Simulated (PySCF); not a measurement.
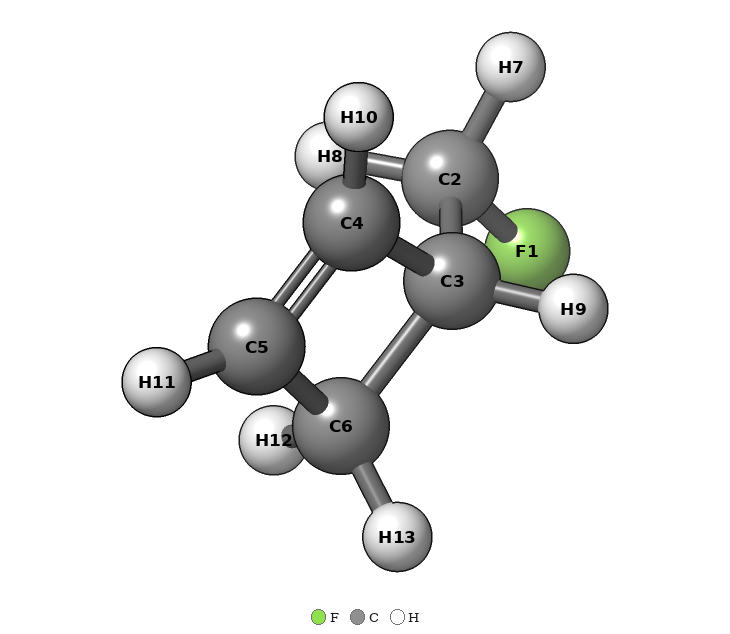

The geometry was computed by an optimisation with GFN2-xTB. No frequency run is at hand to confirm it as a minimum. Level of theory: B3LYP/pcJ-1 indirect spin-spin coupling, non-relativistic, gas phase (PySCF 2.14.0). Isotopes: 13C, 19F, 1H.

Give the spin–spin coupling constants of these pairs, with the number of bonds between them: F1/C2, F1/H7, F1/C4, F1/H9, F1/C6.

```json
{"pair": "F1, C2", "bonds apart": "1", "J (Hz)": "−228.2"}
{"pair": "F1, H7", "bonds apart": "2", "J (Hz)": "53.1"}
{"pair": "F1, C4", "bonds apart": "3", "J (Hz)": "13.7"}
{"pair": "F1, H9", "bonds apart": "3", "J (Hz)": "8.5"}
{"pair": "F1, C6", "bonds apart": "3", "J (Hz)": "2.9"}
```

Density functionals are unreliable for couplings to fluorine, so those rows may be far off.

The B3LYP/pcJ-1 indirect spin-spin coupling run behind this (13 atoms in its input) took 63 s of wall time on one thread of Arm Neoverse N1, with a peak memory of 1 GiB. The host was shared, so the time is rough.
